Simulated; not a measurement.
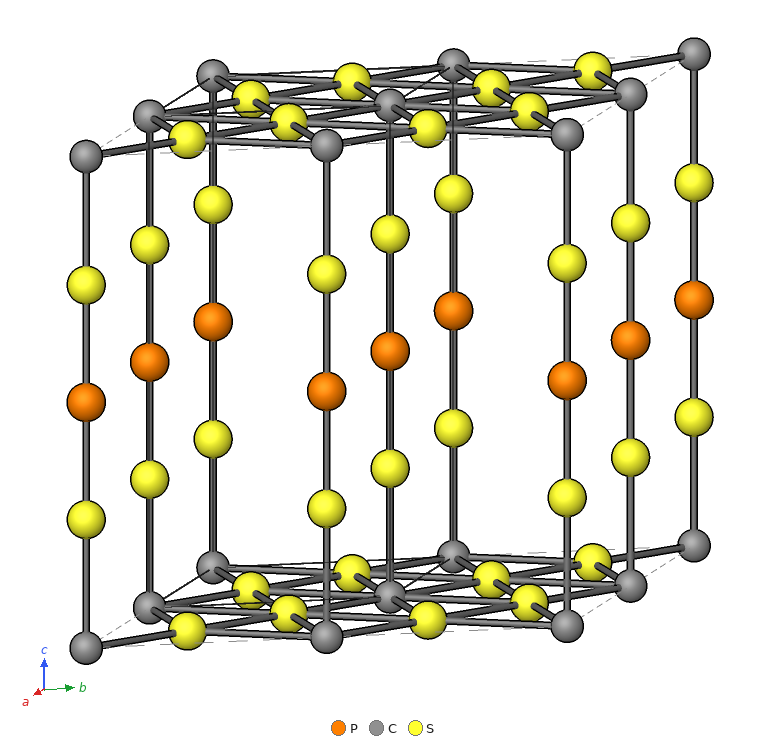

Crystal structure, ball-and-stick style, seen slightly off an axis. One conventional unit cell is drawn solid; the view covers 2×2×1 cells.

PCS4, space group P6/mmm (No. 191), a = 4.15 Å, b = 4.15 Å, c = 8.30 Å, α = 90.00°, β = 90.00°, γ = 120.00°.

Level of theory and settings: DFT PBE+D3(BJ), scalar-relativistic, plane waves, PAW, 420 eV cutoff, Brillouin-zone sampling on a 12×12×6 mesh, Gaussian smearing of 0.1 eV, no spin polarisation.

### Is it conducting or gapped at this level?

A metal: bands cross the Fermi level.

### Under what pressure is the structure?

The computed pressure is 0.0 GPa, close to zero.

It goes back to a random cell made by a generator, so it need not be a real form of the compound. Earlier steps of the study, as a rule a relaxation of our own, may have changed the cell and positions, so they can lie some per cent off the listed ones. It was run through an electronic-structure code as a DFT input.

Timing: the PBE+D3(BJ) single point behind this (6 atoms in its input) needed 87 s on one thread of Intel Xeon at 2.7 GHz, with a peak memory of 0.62 GiB. The host was shared, so the time is rough. The program was a development build.
